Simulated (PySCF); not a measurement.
# Si₃P₃H₁₁: runs on many settings

Which settings matter for Si₃P₃H₁₁ (`[SiH3]PPP([SiH3])[SiH3]`), and how do bad ones show?

Computed with PySCF 2.14.0, with density-fitted response routines of our own, on a single molecule, in the gas phase or a continuum. Atoms are numbered from 0 throughout.

## (1) The starting structure

17 atoms, charge 0, multiplicity 1; geometry from: GFN2-xTB.

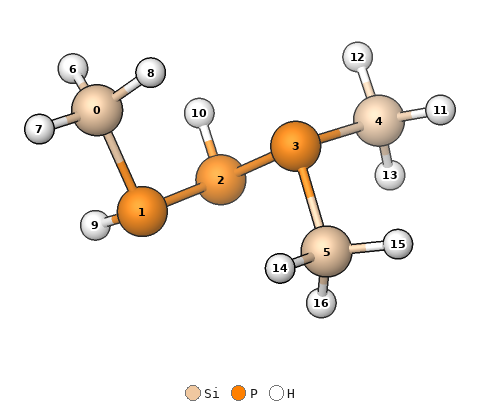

The starting geometry (silicon light orange, phosphorus orange, hydrogen white), atoms numbered.

## (2) Shielding tensors: PBE0/pcSseg-1

What the job is given:

```
{"job": {"kind": "nmr", "xc": "PBE0", "basis": "pcSseg-1"}, "charge": 0, "multiplicity": 1}
Si     3.182968    -0.461701    -0.168399
P      1.697528     0.888767    -1.184636
P     -0.063244    -0.344304    -1.258307
P     -0.643661    -0.131613     0.804328
Si    -2.546902    -1.305333     0.650803
Si    -1.367005     1.989002     0.659413
H      3.342059    -1.746976    -0.866191
H      4.435966     0.292329    -0.186992
H      2.706953    -0.695074     1.197032
H      2.053925     0.582578    -2.491405
H      0.482570    -1.616919    -1.081607
H     -3.245973    -1.047358     1.909237
H     -2.157836    -2.714021     0.532510
H     -3.366631    -0.916277    -0.500193
H     -0.205637     2.836404     0.940765
H     -2.390260     2.116974     1.698856
H     -1.921819     2.285551    -0.665121
```

With the program's defaults for keys left out, this is: GIAO PBE0/pcSseg-1 NMR shielding, non-relativistic, gas phase.

Run with:

```
$ OMP_NUM_THREADS=1 python probes_run.py task.json out
```

The driver reads the jobs from task.json and runs them one after another.

The log of the run:

```text
coarse grid: 16568 points
cycle   1  E = -1898.2708557825  dE =  1.411e-01  |g| = 1.993e-01  |ddm| = 3.819e+00
cycle   2  E = -1898.2756684897  dE = -4.813e-03  |g| = 1.361e-01  |ddm| = 4.885e-01
cycle   3  E = -1898.2803621992  dE = -4.694e-03  |g| = 4.837e-02  |ddm| = 2.728e-01
cycle   4  E = -1898.2810429260  dE = -6.807e-04  |g| = 1.060e-02  |ddm| = 8.530e-02
cycle   5  E = -1898.2810758570  dE = -3.293e-05  |g| = 2.968e-03  |ddm| = 2.126e-02
cycle   6  E = -1898.2810787337  dE = -2.877e-06  |g| = 7.710e-04  |ddm| = 5.718e-03
final grid: 130648 points
cycle   7  E = -1898.3142861624  dE = -1.942e-05  |g| = 2.728e-03  |ddm| = 2.885e-02
cycle   8  E = -1898.3142859492  dE =  2.132e-07  |g| = 2.630e-03  |ddm| = 7.841e-03
cycle   9  E = -1898.3142878179  dE = -1.869e-06  |g| = 4.498e-04  |ddm| = 4.538e-03
cycle  10  E = -1898.3142878809  dE = -6.301e-08  |g| = 9.483e-05  |ddm| = 8.562e-04
cycle  11  E = -1898.3142878838  dE = -2.892e-09  |g| = 2.621e-05  |ddm| = 1.950e-04
cycle  12  E = -1898.3142878840  dE = -2.519e-10  |g| = 7.202e-06  |ddm| = 5.621e-05
converged SCF energy = -1898.3142878840

GIAO shielding tensors (ppm)
atom      isotropic    diamagn.    paramagn.     s11        s22        s33       span
  0 Si     423.567     880.243    -456.676    376.538    431.157    463.006     86.469
  1 P      594.450     969.167    -374.717    516.111    570.705    696.532    180.420
  2 P      474.846     969.567    -494.721    414.176    459.338    551.023    136.847
  3 P      616.438     971.038    -354.599    547.787    627.213    674.315    126.529
  4 Si     422.961     880.768    -457.806    378.314    422.849    467.721     89.407
  5 Si     420.378     880.725    -460.347    367.261    433.471    460.403     93.142
  6 H       27.540      29.507      -1.966     23.725     25.422     33.473      9.748
  7 H       27.427      28.764      -1.338     22.863     25.072     34.346     11.483
  8 H       27.144      29.534      -2.390     22.788     27.733     30.912      8.124
  9 H       29.666      31.242      -1.576     22.733     26.745     39.520     16.787
 10 H       28.314      33.596      -5.282     22.526     27.339     35.079     12.553
 11 H       27.452      29.626      -2.174     23.396     24.801     34.159     10.762
 12 H       27.736      29.765      -2.029     23.587     25.731     33.891     10.304
 13 H       27.708      29.356      -1.649     23.852     26.030     33.240      9.388
 14 H       27.199      29.576      -2.377     22.497     26.296     32.804     10.307
 15 H       27.533      29.864      -2.332     23.591     25.126     33.881     10.291
 16 H       27.813      29.604      -1.791     24.744     25.618     33.076      8.332
```

Run time: 45 s. Hardware: 1 thread of Arm Neoverse V2, shared host; peak memory 0.83 GiB.

The references, computed at this level on geometries of the same kind, shield at (ppm): ¹H TMS 31.72, ²⁹Si TMS 349.2, ³¹P H3PO4 318.4. Their shielding less the atom's gives the shift. The references are single molecules in the gas phase, so shifts against H2O, NH3, PH3, H3PO4 or CFCl3 are not on the usual liquid scales and can be off by tens of ppm. Atoms listed in one row are averaged.

```
                       atoms                               environment  σ (ppm)  δ (ppm)
                  H6, H7, H8         hydrogen on a silicon bonded to P    27.37     4.35
H11, H12, H13, H14, H15, H16         hydrogen on a silicon bonded to P    27.57     4.14
                         H10    hydrogen on a phosphorus bonded to 2 P    28.31     3.40
                          H9  hydrogen on a phosphorus bonded to P, Si    29.67     2.05
                    Si4, Si5                  silicon bonded to P, 3 H    421.7    -72.5
                         Si0                  silicon bonded to P, 3 H    423.6    -74.4
                          P2               phosphorus bonded to 2 P, H    474.8   -156.5
                          P1             phosphorus bonded to P, Si, H    594.4   -276.1
                          P3              phosphorus bonded to P, 2 Si    616.4   -298.1
```

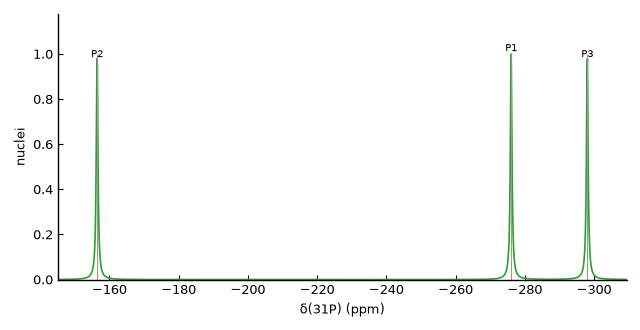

³¹P lines at the computed shifts, without couplings. Lines are broadened to a width of 0.57 ppm (Lorentzian).

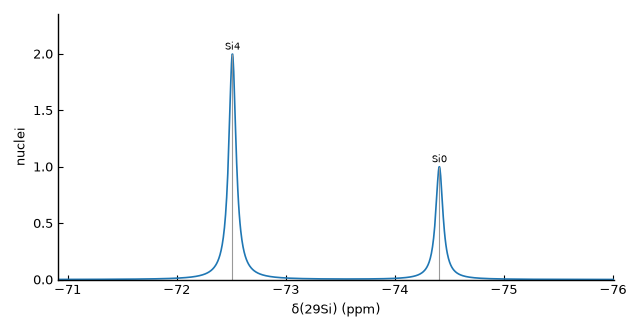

²⁹Si lines at the computed shifts, without couplings. Lines are broadened to a width of 0.08 ppm (Lorentzian).

Charges from the same density, by scheme (e):

```csv
atoms,Mulliken,IAO,Hirshfeld,ESP fit
Si0,0.32,0.41,0.25,0.47
P1,-0.24,-0.11,-0.02,-0.25
P2,-0.13,0.02,0.02,-0.22
P3,-0.46,-0.25,-0.08,-0.26
"Si4, Si5",0.36,0.41,0.25,0.31
```

Hirshfeld charges:

Si0 0.25; P1 -0.02; P2 0.02; P3 -0.08; Si4 0.25; Si5 0.24; H6 -0.07; H7 -0.07; H8 -0.07; H9 -0.01; H10 -0.02; H11 -0.07; H12 -0.07; H13 -0.07; H14 -0.07; H15 -0.07; H16 -0.07

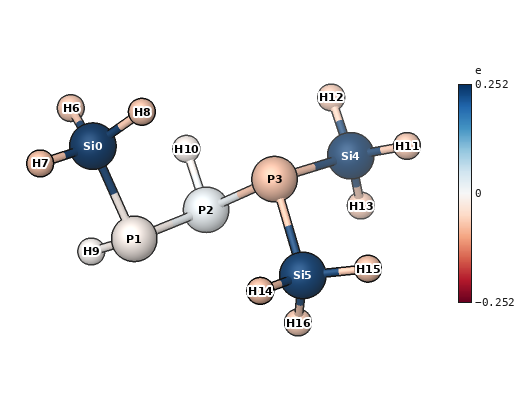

Hirshfeld charges, as colours on the atoms.

Mayer bond orders: Si0–P1 0.92, P1–P2 0.96, P2–P3 0.96, P3–Si4 0.89, P3–Si5 0.87.

## (3) Ultraviolet spectrum: PBE0/def2-SVPD

The job, as its differences from that of step 2:

```diff
@@ -1,2 +1,2 @@
-{"job": {"kind": "nmr", "xc": "PBE0", "basis": "pcSseg-1"}, "charge": 0, "multiplicity": 1}
+{"job": {"kind": "uv", "xc": "PBE0", "basis": "def2-SVPD", "nstates": 6, "ntriplets": 2}, "charge": 0, "multiplicity": 1}
 Si     3.182968    -0.461701    -0.168399
```

Level: TDDFT PBE0/def2-SVPD, vertical, gas phase, core orbitals frozen in the response.

The log of the run:

```text
coarse grid: 16568 points
cycle   1  E = -1897.5911090480  dE =  1.091e-01  |g| = 1.677e-01  |ddm| = 4.708e+00
cycle   2  E = -1897.5948211265  dE = -3.712e-03  |g| = 1.241e-01  |ddm| = 7.536e-01
cycle   3  E = -1897.5995838798  dE = -4.763e-03  |g| = 5.021e-02  |ddm| = 3.640e-01
cycle   4  E = -1897.6004862237  dE = -9.023e-04  |g| = 1.086e-02  |ddm| = 1.223e-01
cycle   5  E = -1897.6005292345  dE = -4.301e-05  |g| = 2.269e-03  |ddm| = 2.571e-02
cycle   6  E = -1897.6005311224  dE = -1.888e-06  |g| = 8.898e-04  |ddm| = 6.435e-03
final grid: 130648 points
cycle   7  E = -1897.8160575953  dE = -1.828e-05  |g| = 2.692e-03  |ddm| = 8.110e-02
cycle   8  E = -1897.8160568282  dE =  7.672e-07  |g| = 3.017e-03  |ddm| = 1.374e-02
cycle   9  E = -1897.8160600478  dE = -3.220e-06  |g| = 4.931e-04  |ddm| = 7.234e-03
cycle  10  E = -1897.8160601387  dE = -9.094e-08  |g| = 8.795e-05  |ddm| = 1.134e-03
cycle  11  E = -1897.8160601417  dE = -2.994e-09  |g| = 3.318e-05  |ddm| = 2.536e-04
cycle  12  E = -1897.8160601421  dE = -4.266e-10  |g| = 1.090e-05  |ddm| = 8.761e-05
converged SCF energy = -1897.8160601421

Static polarisability (au): isotropic 168.144, principal 139.239 159.142 206.050

Singlet excitations
state   eV       nm        f      main configurations
  1   4.6239    268.1   0.00409   H->L 0.92
  2   4.8106    257.7   0.02227   H->L+1 0.92
  3   4.8921    253.4   0.05915   H->L+2 0.96
  4   5.2271    237.2   0.01528   H->L+3 0.95
  5   5.5687    222.6   0.01104   H-1->L 0.57, H->L+5 0.32
  6   5.6174    220.7   0.01358   H->L+5 0.61, H-1->L 0.24

Triplet excitations (Tamm-Dancoff, eV): 4.0771 4.1621
```

Run time: 51 s. Hardware: 1 thread of Arm Neoverse V2, shared host; peak memory 0.93 GiB.

The orbitals next to the gap, with their largest atomic shares:

| orbital | eV | atoms |
| --- | --- | --- |
| HOMO−3 | -8.58 | P3 32 %, Si4 21 %, P2 10 % |
| HOMO−2 | -8.19 | P3 27 %, P2 24 %, P1 11 % |
| HOMO−1 | -7.43 | P1 60 %, Si0 12 %, P2 9 % |
| HOMO | -6.39 | P3 38 %, P2 34 %, Si4 6 % |
| LUMO | -0.61 | P1 24 %, P2 20 %, Si4 13 % |
| LUMO+1 | -0.47 | Si0 15 %, P2 15 %, Si5 13 % |
| LUMO+2 | -0.40 | P2 28 %, P3 20 %, P1 11 % |

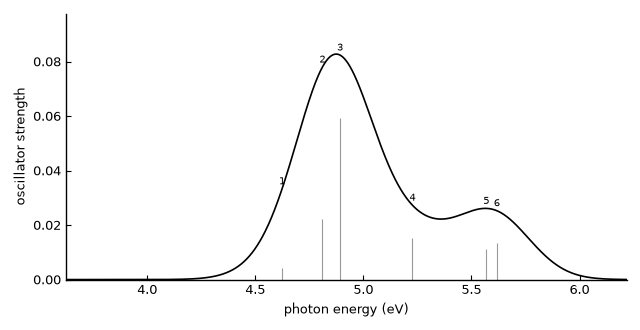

Absorption spectrum from the 6 singlet states computed; above the last one it falls off for lack of states. Lines are broadened to a width of 0.40 eV (Gaussian).

Further results of this job:

| property | computed |
| --- | --- |
| dipole moment (D) | 0.56 |
| polarisability (Å³) | 24.92 |
| HOMO–LUMO gap (eV) | 5.79 |
| −ε(HOMO) (eV) | 6.39 |

## (4) Ultraviolet spectrum: BLYP/ANO-RCC-VDZP in benzene

The job, as its differences from that of step 3:

```diff
@@ -1,2 +1,2 @@
-{"job": {"kind": "uv", "xc": "PBE0", "basis": "def2-SVPD", "nstates": 6, "ntriplets": 2}, "charge": 0, "multiplicity": 1}
+{"job": {"kind": "uv", "xc": "BLYP", "basis": "ANO-RCC-VDZP", "solvent": "benzene", "nstates": 6, "ntriplets": 5, "tda": false}, "charge": 0, "multiplicity": 1}
 Si     3.182968    -0.461701    -0.168399
```

Level: TDDFT BLYP/ANO-RCC-VDZP, vertical, IEF-PCM benzene (non-equilibrium linear response), core orbitals frozen in the response.

The log of the run:

```text
coarse grid: 16568 points
cycle   1  E = -1898.1830203789  dE =  1.689e-01  |g| = 2.359e-01  |ddm| = 5.206e+00
cycle   2  E = -1898.1850563060  dE = -2.036e-03  |g| = 2.228e-01  |ddm| = 7.004e-01
cycle   3  E = -1898.2004881389  dE = -1.543e-02  |g| = 9.363e-02  |ddm| = 4.822e-01
cycle   4  E = -1898.2038653667  dE = -3.377e-03  |g| = 1.789e-02  |ddm| = 1.668e-01
cycle   5  E = -1898.2039890399  dE = -1.237e-04  |g| = 4.453e-03  |ddm| = 3.506e-02
cycle   6  E = -1898.2039979984  dE = -8.958e-06  |g| = 8.863e-04  |ddm| = 8.948e-03
final grid: 130648 points
cycle   7  E = -1898.2066606894  dE = -7.541e-06  |g| = 2.183e-03  |ddm| = 2.119e-02
cycle   8  E = -1898.2066601026  dE =  5.868e-07  |g| = 2.486e-03  |ddm| = 7.500e-03
cycle   9  E = -1898.2066624891  dE = -2.386e-06  |g| = 4.936e-04  |ddm| = 4.340e-03
cycle  10  E = -1898.2066625833  dE = -9.423e-08  |g| = 9.902e-05  |ddm| = 8.524e-04
cycle  11  E = -1898.2066625872  dE = -3.864e-09  |g| = 2.514e-05  |ddm| = 1.966e-04
cycle  12  E = -1898.2066625874  dE = -2.315e-10  |g| = 6.389e-06  |ddm| = 4.338e-05
converged SCF energy = -1898.2066625874

Static polarisability (au): isotropic 191.201, principal 157.903 180.690 235.009

Singlet excitations
state   eV       nm        f      main configurations
  1   4.1937    295.6   0.00480   H->L 0.88
  2   4.3237    286.8   0.02855   H->L+1 0.82, H->L 0.10
  3   4.4682    277.5   0.07161   H->L+2 0.82
  4   4.6848    264.7   0.02257   H->L+3 0.90
  5   4.9834    248.8   0.01851   H->L+4 0.98
  6   5.1081    242.7   0.01910   H-1->L 0.67, H->L+5 0.18

Triplet excitations (Tamm-Dancoff, eV): 3.8722 3.9503 4.0735 4.4585 4.7196
```

Wall time 31 s (1 thread of Arm Neoverse V2, shared host); peak memory 0.79 GiB.

This run: HOMO -5.15 eV, LUMO -1.07 eV; lowest singlet 4.19 eV.

## (5) Shielding tensors: HCTH407/pcSseg-1

The job, as its differences from that of step 4:

```diff
@@ -1,2 +1,2 @@
-{"job": {"kind": "uv", "xc": "BLYP", "basis": "ANO-RCC-VDZP", "solvent": "benzene", "nstates": 6, "ntriplets": 5, "tda": false}, "charge": 0, "multiplicity": 1}
+{"job": {"kind": "nmr", "xc": "HCTH407", "basis": "pcSseg-1", "pop": true, "scf": {"guess": "random", "max_cycle": 62}}, "charge": 1, "multiplicity": 1}
 Si     3.182968    -0.461701    -0.168399
```

With the program's defaults for keys left out, this is: HCTH407/pcSseg-1.

The log of the run:

```text
RuntimeError: Electron number 97 and spin 0 are not consistent
Note mol.spin = 2S = Nalpha - Nbeta, not 2S+1
```

Hardware: 1 thread of Arm Neoverse V2, shared host.

Diagnosis: Charge and multiplicity don't fit the number of electrons: an even count needs an odd multiplicity, and the reverse. Cure: mend the charge or the multiplicity.

(Continued in part 2 of 2.)
